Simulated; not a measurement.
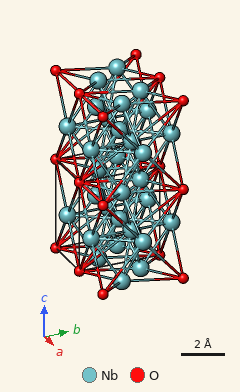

A crystal of Nb5O (a generated structure, set up in P6/mmm) (coarse preliminary run), before the relaxation. A ball-and-stick model of the cell of the calculation, repeated 2 × 1 × 2 with one cell outlined, seen slightly off an axis.

These are results of DFT PBE, scalar-relativistic, plane waves, PAW, not measurements.

Input
```yaml
crystal:
  lattice:
    - [5.11070813, 0.0, 0.0]
    - [-2.55535407, 4.42600307, 0.0]
    - [0.0, 0.0, 4.26869757]
  atoms:
    - { symbol: Nb, position: [0.33333333, 0.66666667, 0.0] }
    - { symbol: Nb, position: [0.66666667, 0.33333333, 0.0] }
    - { symbol: Nb, position: [0.5, 0.0, 0.5] }
    - { symbol: Nb, position: [0.5, 0.5, 0.5] }
    - { symbol: Nb, position: [0.0, 0.5, 0.5] }
    - { symbol: O, position: [0.0, 0.0, 0.0] }
basis:
  ecutwfc: 420
kpoints:
  mp_grid: { grid: [6, 6, 4] }
hamiltonian:
  xc: pbe
scf:
  occupations: { method: gaussian, width: 0.1 }
  lower_state_search: "off"
output:
  forces: true
  stress: true
  eigenvalues: true
relax:
  adjacent_minimum: "off"
  f_tol: 0.04
  max_steps: 70
  cell: { stress_tol: 0.4 }
```

Run as
```bash
dft run input.yaml --threads 1 --pin off --max-ram 2560MiB --backend cpu --events-out ev --progress --plain --runs-dir out
```

### Predict the outcome.

No atom moves by more than 0.005 Å relative to the cell. The volume changes by +20.4 %, with a = b 5.111 → 5.149 Å (+0.7 %), c 4.269 → 5.064 Å (+18.6 %). Some distances before and after: Nb1–Nb3 2.595 → 2.936 Å, Nb3–O6 3.329 → 3.611 Å, Nb1–O6 2.951 → 2.973 Å, Nb1–Nb2 2.951 → 2.973 Å. Among the angles between lasting bonds that change: Nb3–Nb1–Nb3 110.7° → 119.2°, Nb3–Nb1–Nb4 147.0° → 150.7°. The space group stays P6/mmm (No. 191). The energy falls by 366 meV per atom in 8 accepted moves (11 points after the start). All forces vanish by symmetry, so only the cell relaxes. Pressure: 34.27 GPa at the start and 0.06 GPa at the end. The line search rejected the trial step at point 9 of the run, counted from 0. The SCF was repeated twice at an unchanged geometry on a basis and grid sized afresh for the cell, which shifted the energy by 9.5 meV per atom at most. Cost: 79 s on 1 thread of Arm Neoverse V1 (shared host), peak memory 0.4 GiB.

Final geometry:

```
Nb O
1.0
     5.14885    0.00000    0.00000
    -2.57443    4.45904    0.00000
     0.00000    0.00000    5.06447
Nb O
5 1
Direct
  0.33333 0.66667 0.00000
  0.66667 0.33333 0.00000
  0.50000 0.00000 0.50000
  0.50000 0.50000 0.50000
  0.00000 0.50000 0.50000
  0.00000 0.00000 0.00000
```

After the run, drawn alike:

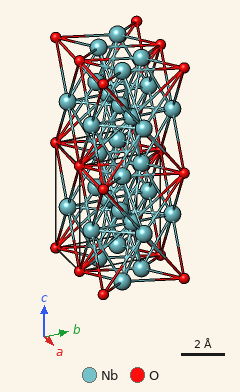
